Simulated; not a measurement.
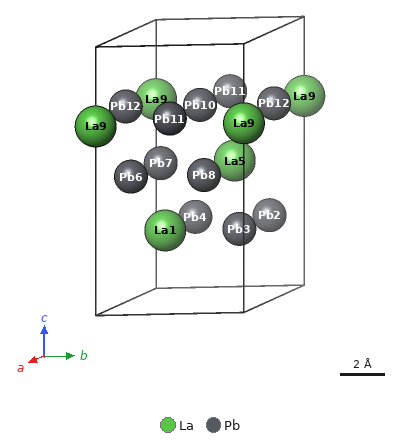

**Figure 1.** The input geometry (spheres-only view of the cell of the calculation, with the vacuum cut short, seen slightly off an axis; atoms are numbered from 1 in the order of the input). An atom can appear more than once, as a periodic image.

## Single-point calculation of LaPb3

LaPb3 (slab, 12 atoms in the cell), set up with DFT, PBEsol, plane waves, PAW.

Figures and captions count atoms from 1; the log counts them from 0 in places.

### Input
```yaml
crystal:
  lattice:
    - [6.9036240325, 0.0, 0.0]
    - [-3.4518120163, 5.9787137903, 0.0]
    - [0.0, 0.0, 22.6367854186]
  atoms:
    - { symbol: La, position: [0.6666666667, 0.3333333333, 0.3754950115] }
    - { symbol: Pb, position: [0.1666666667, 0.8333333333, 0.3754950115] }
    - { symbol: Pb, position: [0.6666666667, 0.8333333333, 0.3754950115] }
    - { symbol: Pb, position: [0.1666666667, 0.3333333333, 0.3754950115] }
    - { symbol: La, position: [0.3333333333, 0.6666666667, 0.5002786659] }
    - { symbol: Pb, position: [0.83090875, 0.16909125, 0.4983934328] }
    - { symbol: Pb, position: [0.3381825, 0.16909125, 0.4983934328] }
    - { symbol: Pb, position: [0.83090875, 0.6618175, 0.4983934328] }
    - { symbol: La, position: [0.0, 0.0, 0.6138773304] }
    - { symbol: Pb, position: [0.4996875495, 0.5003124505, 0.6270528348] }
    - { symbol: Pb, position: [0.000624901, 0.5003124505, 0.6270528348] }
    - { symbol: Pb, position: [0.4996875495, -0.000624901, 0.6270528348] }
basis:
  ecutwfc: "30 meV"
kpoints:
  mp_grid: { grid: [6, 6, 1] }
hamiltonian:
  xc: pbesol
scf:
  occupations: { method: gaussian, width: 0.1 }
  max_iter: 100
output:
  forces: true
  eigenvalues: true
efield:
  axis: 3
  dipole_correction: true
  ramp_width: 0.04
```

Hardware: 4 threads of AMD EPYC (Zen 5), 16 GiB of memory available, shared host.

Run as:
```bash
dft run input.yaml --threads 4 --pin off --max-ram 10240MiB --backend cpu --events-out ev --progress --plain --runs-dir out
```

### What the program printed
```
Error: inconsistent input (basis.ecutwfc, kpoints): the smallest per-k basis holds n_pw = 0 plane waves (k-point 1, counted from 0 among those solved) but the deck needs at least 81 band(s) per channel, and no run solves more bands than the smallest per-k basis has plane waves; raise basis.ecutwfc until the smallest per-k basis, which caps the automatic band count, holds at least 81 plane waves
```

### What the run reported

| quantity | value |
| --- | --- |
| outcome | refused by the program |

### What went wrong

A setting was made wrong on purpose: a cutoff in the wrong unit (`basis.ecutwfc`). The program refused the input: “inconsistent input (basis.ecutwfc, kpoints): the smallest per-k basis holds n_pw = 0 plane waves (k-point 1, counted from 0 among those solved) but the deck needs at least 81 band(s) per channel, and no run solves more bands than the smallest per-k basis has plane waves …”

Cost: the run behind this (12 atoms in its input) lasted 0.08 s of wall time on 4 threads of AMD EPYC 9R45 (Zen 5). The machine was shared, and the program was a development build.
